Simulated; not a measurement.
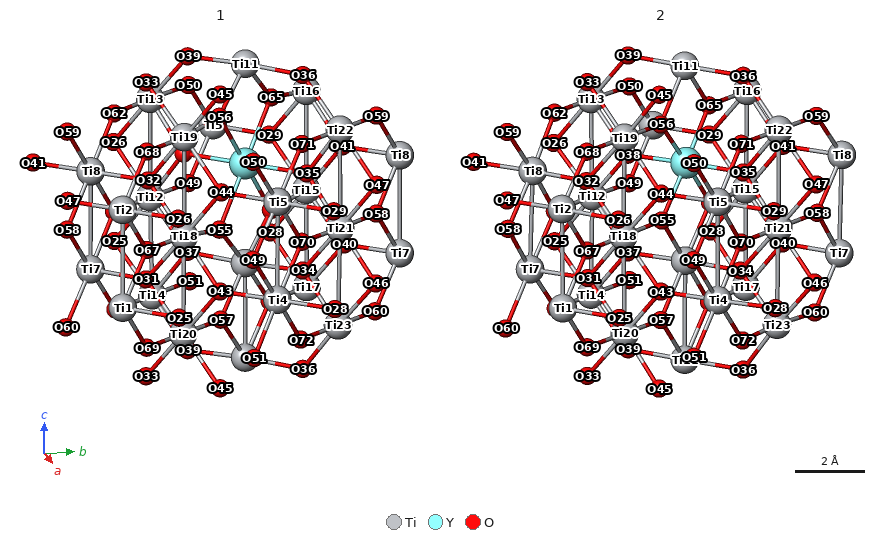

Two geometries of a defect cell of composition Ti₂₃YO₄₈, drawn at one scale. One is the start of a relaxation, the other its converged end. A ball-and-stick model of the atoms within 5.8 Å of the atom that moves most (axes of the cell of the calculation (origin shifted)), seen slightly off an axis.

Computed with DFT, PBEsol, PAW, plane waves. (plane-wave cutoff 420 eV; k-point mesh 1 × 1 × 1; mesh shifted by (0.25, 0.25, 0.25); collinear spin; atoms relaxed in a fixed cell; force threshold 0.03 eV/Å; at most 80 steps)

### Which geometry has the lower energy?

Structure 1 is the relaxed one. The atoms of the start lie slightly off their symmetric places, so part of the fall in energy undoes that. The largest move is that of an O atom, 0.28 Å along [1 −1 −3]. Largest moves by element: O 0.28 Å, Ti 0.09 Å, Y 0.06 Å. The cell doesn't change. Among the contacts that change: O–Y 1.908 → 2.173 Å, O–Y 1.939 → 2.176 Å, O–Y 1.971 → 2.177 Å, O–Y 1.959 → 2.140 Å. Among the angles between lasting bonds that change: Ti–O–Ti 129.6° → 142.9°, Ti–O–Ti 130.3° → 142.5°, Ti–O–Ti 131.3° → 142.9°. The energy falls by 4.021 eV per cell of the calculation in 4 geometry steps. The largest force component goes from 5.6 to 0.027 eV/Å. Cost: 6.9 s on 1 × NVIDIA GB200 with 8 threads of Arm Neoverse-V2, peak memory 2 GiB.
